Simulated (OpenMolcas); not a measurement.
# A workflow on NH+ (SMILES [NH+])

We compute a series of 9 runs (ROHF/6-31G**, CASSCF(5,5)/6-31G**, CASPT2(5,5)/6-31G**, CASPT2[IPEA 0](5,5)/6-31G**, SC-NEVPT2(5,5)/6-31G**, PC-NEVPT2(5,5)/6-31G**, MC-PDFT[tPBE](5,5)/6-31G**, MRCI(5,5)/6-31G**, and more) of NH+. 

The results are computed with OpenMolcas 26.06.

## 1. The structure to begin with

The species is NH+ (2 atoms), meant as a doublet with charge +1. SMILES: `[NH+]`. The N1–H2 distance was set to 1.639 Å, away from the relaxed value.

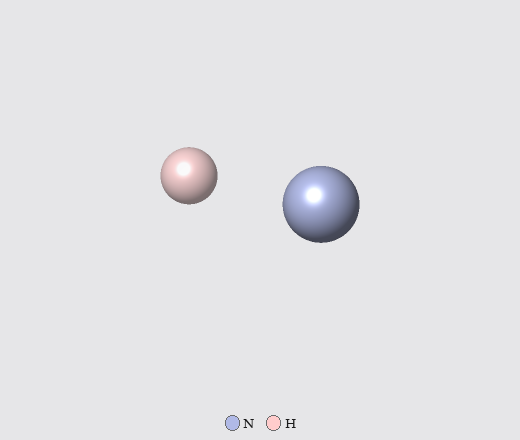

The structure, seen from a chosen angle (nitrogen light blue, hydrogen pink).

## 2. The energy at ROHF/6-31G(d,p) (spherical functions) (run 1)

File input.xyz:

```xyz
2

N      0.000000     0.000000    -0.546350
H      0.000000     0.000000     1.092650
```

File step1.input:

```
* HN Hartree-Fock

&GATEWAY
 BasLib = $CurrDir
 Coord = input.xyz
 Basis = 6-31Gss
 Group = NoSym

&SEWARD

&SCF
 UHF
 Charge = 1
 Spin = 2
 PrOrbitals = 1 1

&RASSCF
 FileOrb = $Project.UnaOrb
 Spin = 2
 Nactel = 1 0 0
 Inactive = 3
 Ras2 = 1
 OutOrbitals = Canonical
 OrbListing = Nothing
```

The basis set 6-31G** is read from a file made from the Basis Set Exchange's data (not shown).

Started as:

```
$ export MOLCAS_MEM=1860
$ pymolcas step1.input > step1.log
```

Log:

```text
--- Start Module: gateway ---
[...]
--- Stop Module: gateway /rc=_RC_ALL_IS_WELL_ ---
[...]
      Basis functions           19
[...]
--- Start Module: scf ---
[...]
       Convergence after  23 Iterations
[...]
::    Total SCF energy                                -54.4092798300
[...]
      Total spin, S                                     0.6432197418
[...]
--- Stop Module: scf /rc=_RC_ALL_IS_WELL_ ---
[...]
--- Start Module: rasscf ---
[...]
      Number of active orbitals                  1
[...]
      Spin quantum number                      0.5
[...]
      Active orbitals                            1
[...]
      Number of CSFs                             1
[...]
      Number of root(s) required                 1
[...]
      Convergence after  9 iterations
[...]
      printout of CI-coefficients larger than  0.05 for root  1
      energy=     -54.396753
      conf/sym  1     Coeff  Weight
             1  u   1.00000 1.00000
      Natural orbitals and occupation numbers for root  1
      sym 1:   1.000000
      ************************************************************************************************************************
      *                                                    Final results                                                     *
[...]
::    RASSCF root number  1 Total energy:    -54.39675250
[...]
      Total electronic charge=    7.000000
      Total            charge=    1.000000
[...]
      Dipole Moment (debye):
      Origin of the operator (angstrom)=    0.0000    0.0000   -0.4363
                   X= -1.1128E-13               Y= -9.0734E-13               Z=  3.7590E+00           Total=  3.7590E+00
      Center of Charge (angstrom)
[...]
--- Stop Module: rasscf /rc=_RC_ALL_IS_WELL_ ---
[...]
```

It took 3.9 s on 1 thread of Intel Xeon Platinum 8259CL at 2.50GHz (Skylake/Cascade Lake), shared host; peak memory 0.37 GiB.

## 3. The energy at CASSCF(5,5)/6-31G(d,p) (spherical functions) (run 2)

input.xyz is that of step 2.

File step2.input:

```
>>> EXPORT MOLCAS_PRINT=2

&GATEWAY
  BasLib = $CurrDir
  Coord = input.xyz
  Basis = 6-31Gss
  Group = NoSym

&SEWARD

&RASSCF
  FileOrb = $CurrDir/step1.RasOrb
  Spin = 2
  Nactel = 5 0 0
  Inactive = 1
  Ras2 = 5
  OrbListing = Nothing
  OrbAppear = Compact
```

The basis set 6-31G** is read from a file made from the Basis Set Exchange's data (not shown).

Started as:

```
$ export MOLCAS_MEM=1860
$ pymolcas step2.input > step2.log
```

Log:

```text
--- Start Module: gateway ---
[...]
--- Stop Module: gateway /rc=_RC_ALL_IS_WELL_ ---
--- Start Module: seward ---
[...]
      Basis functions           19
--- Stop Module: seward /rc=_RC_ALL_IS_WELL_ ---
[...]
--- Start Module: rasscf ---
[...]
      Number of active orbitals                  5
[...]
      Spin quantum number                      0.5
[...]
      Active orbitals                            5
[...]
      Number of CSFs                            75
[...]
      Number of root(s) required                 1
[...]
      Convergence after 10 iterations
[...]
      printout of CI-coefficients larger than  0.05 for root  1
      energy=     -54.465341
      conf/sym  11111     Coeff  Weight
             1  22u00  -0.95489 0.91182
             7  2ud0u  -0.09183 0.00843
            17  2uu0d  -0.05176 0.00268
            30  20u20  -0.06368 0.00406
            33  20u02  -0.21760 0.04735
            34  udu20  -0.08140 0.00663
[...]
      Natural orbitals and occupation numbers for root  1
      sym 1:   1.959416   1.874078   1.000000   0.050840   0.115666
      ************************************************************************************************************************
      *                                                    Final results                                                     *
[...]
::    RASSCF root number  1 Total energy:    -54.46534053
[...]
      Total electronic charge=    7.000000
      Total            charge=    1.000000
[...]
      Dipole Moment (debye):
      Origin of the operator (angstrom)=    0.0000    0.0000   -0.4363
                   X=  2.0121E-13               Y= -3.5333E-13               Z=  2.5394E+00           Total=  2.5394E+00
      Center of Charge (angstrom)
[...]
--- Stop Module: rasscf /rc=_RC_ALL_IS_WELL_ ---
[...]
```

Wall time 3.3 s (1 thread of Intel Xeon Platinum 8259CL at 2.50GHz (Skylake/Cascade Lake), shared host); peak memory 0.37 GiB.

Runs 3 to 8 aren't shown in full; the table further down has their settings and results.

## 4. A single-point energy at MRACPF(5,5)/6-31G(d,p) (spherical functions) (run 9)

input.xyz is that of step 3.

File step9.inp:

```
* HN MR-ACPF
&GATEWAY
BasLib = $CurrDir
Coord = input.xyz
Basis = 6-31Gss
Group = NoSym
&SEWARD
&RASSCF
FileOrb = $CurrDir/step2.RasOrb
Spin = 2
Nactel = 5 0 0
Inactive = 1
Ras2 = 5
OrbListing = Nothing
OrbAppear = Compact
&MOTRA
LumOrb
Frozen = 1
&GUGA
Electrons = 5
Spin = 2
Inactive = 0
Active = 5
CIAll = 1
&MRCI
ACPF
```

The basis set 6-31G** is read from a file made from the Basis Set Exchange's data (not shown).

Started as:

```
$ export MOLCAS_MEM=1860
$ pymolcas step9.inp > step9.log
```

Log:

```text
--- Start Module: gateway ---
[...]
--- Stop Module: gateway /rc=_RC_ALL_IS_WELL_ ---
[...]
      Basis functions           19
[...]
      Number of active orbitals                  5
[...]
      Spin quantum number                      0.5
[...]
      Active orbitals                            5
[...]
      Number of CSFs                            75
[...]
      Number of root(s) required                 1
[...]
      Convergence after  4 iterations
[...]
      printout of CI-coefficients larger than  0.05 for root  1
      energy=     -54.465341
      conf/sym  11111     Coeff  Weight
             1  22u00  -0.95489 0.91182
             7  2ud0u  -0.09183 0.00843
            17  2uu0d  -0.05176 0.00268
            30  20u20  -0.06368 0.00406
            33  20u02  -0.21760 0.04735
            34  udu20  -0.08140 0.00663
[...]
      Natural orbitals and occupation numbers for root  1
      sym 1:   1.959415   1.874079   1.000000   0.050840   0.115666
      ************************************************************************************************************************
      *                                                    Final results                                                     *
[...]
::    RASSCF root number  1 Total energy:    -54.46534053
[...]
      Dipole Moment (debye):
      Origin of the operator (angstrom)=    0.0000    0.0000   -0.4363
                   X=  1.8934E-13               Y= -3.6062E-13               Z=  2.5394E+00           Total=  2.5394E+00
      Center of Charge (angstrom)
[...]
      *** WARNING: Default frozen orbitals is overwritten by user input.
      *** Default values:   1
[...]
--- Start Module: guga ---
[...]
--- Stop Module: guga /rc=_RC_ALL_IS_WELL_ ---
--- Start Module: mrci ---
[...]
       USE THE DEFAULT ACPF G-VALUE GFAC=  0.40000000000000002
[...]
    MR ACPF CALCULATION.
[...]
            REFERENCE CI ENERGY:   -54.46534053
[...]
        ACPF CORRELATION ENERGY:    -0.07001801
                    ACPF ENERGY:   -54.53535855
[...]
      Total electronic charge=    7.000000
      Total            charge=    1.000000
[...]
  ACPF State   1     Total energy:    -54.53535855
[...]
--- Stop Module: mrci /rc=_RC_ALL_IS_WELL_ ---
[...]
```

Wall time 3.3 s (1 thread of Intel Xeon Platinum 8259CL at 2.50GHz (Skylake/Cascade Lake), shared host); peak memory 0.37 GiB.

## 5. Overview of the runs

| run | level | active rule | inactive | energy (Eh) | wall time |
| --- | --- | --- | --- | --- | --- |
| 1 | ROHF/6-31G** (spherical functions) | – | – | -54.396752 | 3.9 s |
| 2 | CASSCF(5,5)/6-31G** (spherical functions) | full valence | 1 | -54.465341 | 3.3 s |
| 3 | CASPT2(5,5)/6-31G** (spherical functions) | full valence | 1 | -54.522710 | 3 s |
| 4 | CASPT2[IPEA 0](5,5)/6-31G** (spherical functions) | full valence | 1 | -54.525638 | 2.9 s |
| 5 | SC-NEVPT2(5,5)/6-31G** (spherical functions) | full valence | 1 | -54.520239 | 2.4 s |
| 6 | PC-NEVPT2(5,5)/6-31G** (spherical functions) | full valence | 1 | -54.521094 | 2.5 s |
| 7 | MC-PDFT[tPBE](5,5)/6-31G** (spherical functions) | full valence | 1 | -54.583722 | 2.9 s |
| 8 | MRCI(5,5)/6-31G** (spherical functions) | full valence | 1 | -54.534283 | 3 s |
| 9 | MRACPF(5,5)/6-31G** (spherical functions) | full valence | 1 | -54.535359 | 3.3 s |

## 6. What came out

| quantity | value |
| --- | --- |
| run 9, MRACPF(5,5)/6-31G**: total energy | -54.53536 Eh |

**Reading.** Below the ROHF energy at the same shape and in the same basis (6-31G**): CASSCF(5,5) -68.6 mEh; CASPT2(5,5) -126.0 mEh; CASPT2[IPEA 0](5,5) -128.9 mEh; SC-NEVPT2(5,5) -123.5 mEh; PC-NEVPT2(5,5) -124.3 mEh; MRCI(5,5) -137.5 mEh. Active-space methods hold only the correlation inside their space unless a perturbation or CI step follows. All runs together took 27 s, the longest 3.9 s.
